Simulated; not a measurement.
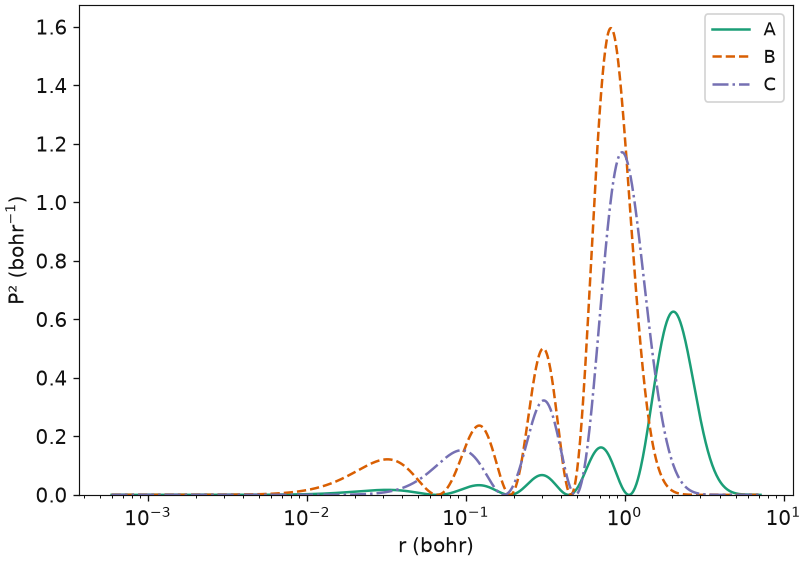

The At³⁺ ion; electrons: [Xe] 4f14 5d10 6s2 6p2 (high spin). Computed with the in-house radial solver: scalar-relativistic Kohn-Sham, SOGGA, spin-polarised, spherical densities, finite nucleus.

```
Z 85
configuration [Hg] 6p2
relativity scalar-relativistic
functional sogga,pbe
spin polarised
nucleus finite rms 5.5391 fm
c 137.035999084
```

The run was one of a batch (task.json lists them), launched with:
```bash
python run_ks.py task.json out
```

The plot shows the radial probability densities P² of 5p up, 6p up and 5d up.

Question: Which curve belongs to which orbital?

Answer: A is 6p up; B is 5p up; C is 5d up. 5p up: outer maximum at 0.819 bohr, ⟨r⟩ = 0.895 bohr, 3 nodes, eigenvalue −147.0 eV; 5d up: outer maximum at 0.964 bohr, ⟨r⟩ = 1.12 bohr, 2 nodes, eigenvalue −69.6 eV; 6p up: outer maximum at 2.03 bohr, ⟨r⟩ = 2.25 bohr, 4 nodes, eigenvalue −33.1 eV.

The run behind this took 0.4 s of wall time on one thread of Arm Neoverse N1. The host was shared with other jobs, which can slow a run.
